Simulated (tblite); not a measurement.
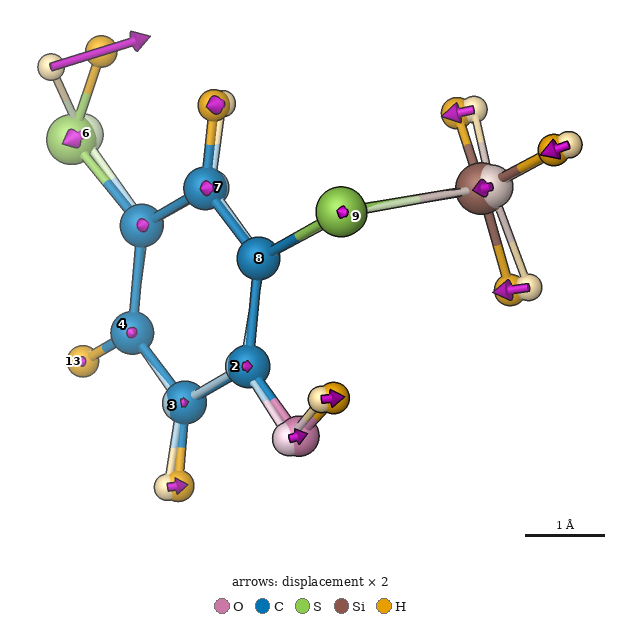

This is a relaxation of C$_{6}$H$_{8}$OS$_{2}$Si. The starting structure is drawn faded, the final one solid; purple arrows show the displacements, magnified 2 times. The two geometries are superimposed by the best rigid fit.

Style: ball-and-stick. Shown at a tilt.

Theory: GFN2-xTB geometry optimisation, gas phase in tblite 0.8.0. 

### Atoms of which element are displaced furthest, and by how much?

Hydrogen: up to 0.71 Å, against 0.19 Å for sulfur.

### What happened in the run?

The energy falls by 19.8 kJ/mol in 56 geometry steps. An H atom moves most after the best rigid fit: 0.71 Å. By element the largest moves are H 0.71 Å, S 0.19 Å, Si 0.15 Å, O 0.13 Å, C 0.11 Å. Some distances before and after: H–Si 1.487 → 1.451 Å, C–C 1.412 → 1.378 Å, C–O 1.381 → 1.350 Å, C–C 1.370 → 1.392 Å. Among the angles between lasting bonds that change: S–Si–H 108.6° → 101.9°, C–S–Si 102.9° → 98.0°, H–Si–H 109.8° → 113.9°. Groups turn about C–S by about 40°. Cost: 0.62 s on 1 thread of Arm Neoverse V1, with other jobs on the host.
